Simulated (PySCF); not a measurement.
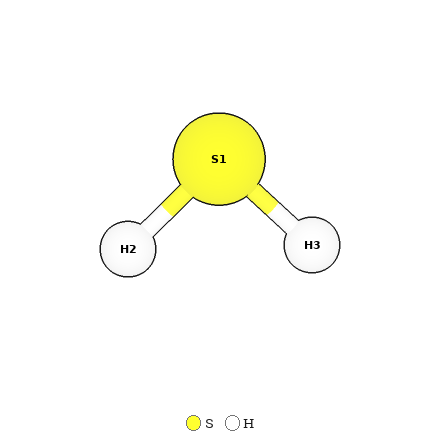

H₂S, SMILES S. Vertical core-electron binding energies by ΔSCF (B3LYP, pcX-2 on the ionised atom, pcseg-1 elsewhere, spin-free X2C; PySCF 2.14.0, at a PBE0-D3(BJ)/def2-SVP geometry (no frequency check)), gas phase, against the vacuum level. One atom of each kind was ionised; within a panel, areas follow the number of like atoms and 2j + 1 (2p levels are split by first-order spin-orbit coupling, an approximation), each panel is scaled alone, Gaussians of 0.6 eV full width. Only the regions named are shown.

### Predict the S 2p and S 1s photoelectron lines.

```
  level  atoms  binding energy (eV)
S 2p1/2     S1                171.4
S 2p3/2     S1                170.1
   S 1s     S1               2476.2
```

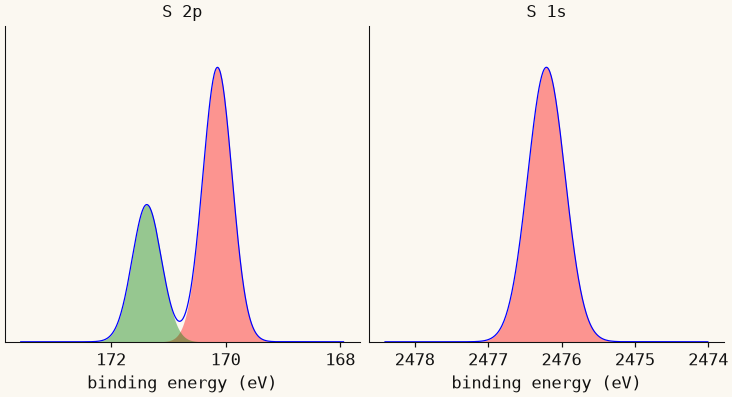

Time and hardware: the PySCF run behind this (3 atoms in its input) took 2.1 s of wall time on one thread of Arm Neoverse N1, with a peak memory of 0.26 GiB. The host was shared with other jobs, which can slow a run.
